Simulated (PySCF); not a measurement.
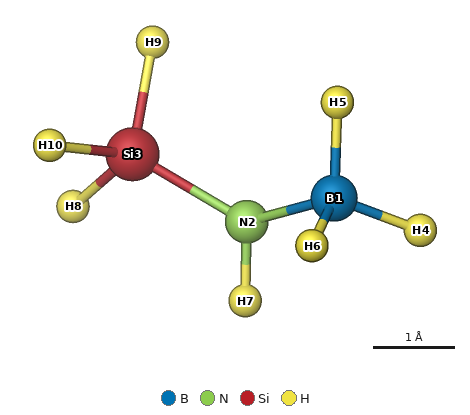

The structure (ball-and-stick view, seen at a tilt; atoms are numbered from 1 in the order of the input).

**BSiNH₇ (charge −1): spin–spin coupling calculation**

The run: spin–spin coupling calculation of BSiNH₇, charge −1, SMILES [BH3-]N[SiH3]. Method and program: PBE0/def2-TZVP indirect spin-spin coupling, non-relativistic, gas phase (PySCF 2.14.0).

The geometry comes from this level: GFN2-xTB. Figures and captions count atoms from 1; the log counts them from 0 in places.

### Input file
```
{"job": {"kind": "j", "xc": "PBE0", "basis": "def2-TZVP"}, "charge": -1, "multiplicity": 1}
B      1.428437     0.419355     0.166085
N      0.227049    -0.402664    -0.410846
Si    -1.396843    -0.175773    -0.073425
H      2.346086     0.375711    -0.641220
H      1.072445     1.565763     0.349218
H      1.797486    -0.077080     1.227663
H      0.515868    -1.349665    -0.608234
H     -2.176960    -1.206877    -0.821078
H     -1.874040     1.145596    -0.531898
H     -1.930644    -0.289712     1.321205
```

The first line tells a small driver script what to run in PySCF; the rest is the geometry in Å.

Run on 1 CPU thread, shared host.

Launch command:
```bash
OMP_NUM_THREADS=1 python <driver script> task.json out
```

### What the program printed
```
coarse grid: 8112 points
cycle   1  E = -373.0611150844  dE = -8.120e-02  |g| = 5.900e-01  |ddm| = 2.088e+00
cycle   2  E = -372.9135516149  dE =  1.476e-01  |g| = 9.847e-01  |ddm| = 2.078e+00
cycle   3  E = -373.1648337392  dE = -2.513e-01  |g| = 1.061e-01  |ddm| = 1.454e+00
cycle   4  E = -373.1674117276  dE = -2.578e-03  |g| = 3.432e-02  |ddm| = 9.677e-02
cycle   5  E = -373.1677232600  dE = -3.115e-04  |g| = 5.141e-03  |ddm| = 2.947e-02
cycle   6  E = -373.1677305375  dE = -7.278e-06  |g| = 1.325e-03  |ddm| = 6.584e-03
final grid: 71736 points
cycle   7  E = -373.1626666358  dE = -2.351e-05  |g| = 5.898e-03  |ddm| = 2.622e-02
cycle   8  E = -373.1626570282  dE =  9.608e-06  |g| = 8.718e-03  |ddm| = 1.213e-02
cycle   9  E = -373.1626744865  dE = -1.746e-05  |g| = 8.960e-04  |ddm| = 7.770e-03
cycle  10  E = -373.1626746608  dE = -1.743e-07  |g| = 1.523e-04  |ddm| = 7.457e-04
cycle  11  E = -373.1626746678  dE = -6.998e-09  |g| = 2.958e-05  |ddm| = 1.662e-04
cycle  12  E = -373.1626746681  dE = -2.535e-10  |g| = 7.090e-06  |ddm| = 3.784e-05
```

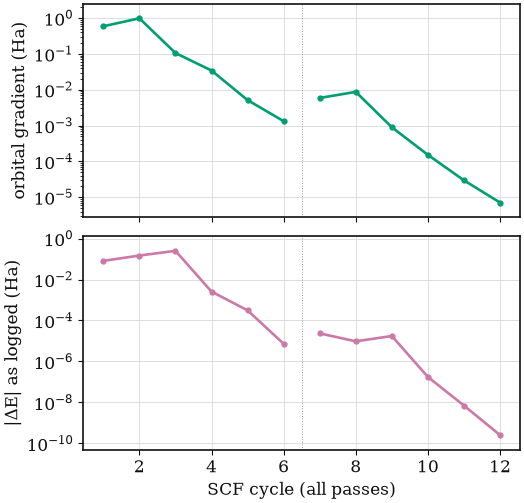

Convergence of the self-consistent field: orbital gradient and size of the energy change against the SCF cycle. The dotted line marks the change from a coarse to the final integration grid. The first 6 cycles use a coarse grid, the final grid takes over at cycle 7, and the field converges after 12 cycles in all.

```
converged SCF energy = -373.1626746681

Indirect spin-spin couplings (Hz)
  i      j    bonds     total        FC       PSO       DSO        SD
  0 B    1 N    1    -10.462   -10.241     0.125    -0.085    -0.261
  0 B    2 Si   2     -0.157    -0.272     0.003     0.058     0.054
  0 B    3 H    1     81.433    80.979    -0.255     0.701     0.009
  0 B    4 H    1     79.018    78.527    -0.265     0.739     0.017
  0 B    5 H    1     78.538    78.063    -0.242     0.717     0.000
  0 B    6 H    2     -3.654    -3.688     0.388    -0.468     0.114
  0 B    7 H    3      4.634     4.831     0.347    -0.571     0.027
  0 B    8 H    3      0.206     0.287     0.116    -0.181    -0.016
  0 B    9 H    3     -0.192    -0.098     0.150    -0.232    -0.012
  1 N    2 Si   1     15.504    19.219    -3.872     0.026     0.131
  1 N    3 H    2     -1.898    -1.801    -0.063    -0.006    -0.029
  1 N    4 H    2     -2.583    -2.474    -0.062    -0.011    -0.035
  1 N    5 H    2      0.608     0.682    -0.063     0.003    -0.014
  1 N    6 H    1    -63.073   -58.400    -3.842    -0.386    -0.445
  1 N    7 H    2     -3.143    -3.312     0.000     0.126     0.042
  1 N    8 H    2     -7.455    -7.546    -0.062     0.142     0.012
  1 N    9 H    2     -1.831    -1.889    -0.151     0.203     0.006
  2 Si   3 H    3    -13.384   -13.302    -0.290     0.261    -0.052
  2 Si   4 H    3     -4.767    -4.881     0.075     0.021     0.018
  2 Si   5 H    3     -0.387    -0.383    -0.128     0.142    -0.018
  2 Si   6 H    2     -2.799    -4.197     0.964     0.403     0.032
  2 Si   7 H    1   -123.182  -123.199     0.357    -0.216    -0.123
  2 Si   8 H    1   -155.516  -155.761     0.657    -0.209    -0.203
  2 Si   9 H    1   -132.416  -132.777     0.734    -0.201    -0.172
  3 H    4 H    2     -9.101    -8.871     0.955    -1.185         -
  3 H    5 H    2     -6.806    -6.593     0.935    -1.147         -
  3 H    6 H    3      2.916     2.833     0.383    -0.300         -
  4 H    5 H    2     -8.128    -7.934     0.912    -1.106         -
  4 H    6 H    3      9.165     9.723     2.157    -2.715         -
  4 H    7 H    4     -0.241     0.387     0.959    -1.588         -
  4 H    8 H    4     -0.151    -0.334    -0.385     0.569         -
  5 H    6 H    3      1.519     1.484     0.499    -0.464         -
  5 H    7 H    4     -0.878    -0.442     0.839    -1.276         -
  5 H    9 H    4      0.625     0.643     0.061    -0.080         -
  6 H    7 H    3      2.287     2.313     0.077    -0.104         -
  6 H    8 H    3      6.347     7.371     2.018    -3.042         -
  6 H    9 H    3     -2.330    -1.688     1.294    -1.936         -
  7 H    8 H    2      0.164     1.024     0.976    -1.836         -
  7 H    9 H    2      5.933     6.613     0.820    -1.499         -
  8 H    9 H    2     10.916    11.639     0.873    -1.596         -
```

### Summary

```json
{"quantity": "outcome", "value": "converged"}
{"quantity": "total energy", "value": "−373.162675 hartree"}
{"quantity": "HOMO", "value": "−1.00 eV"}
{"quantity": "LUMO", "value": "4.92 eV"}
{"quantity": "wall time", "value": "9.8 s"}
{"quantity": "peak memory", "value": "0.57 GiB"}
```

### Notes

Settings chosen away from the usual ones: PBE0/def2-TZVP.

Hardware used: one thread of Arm Neoverse V2. The machine was shared with other jobs.
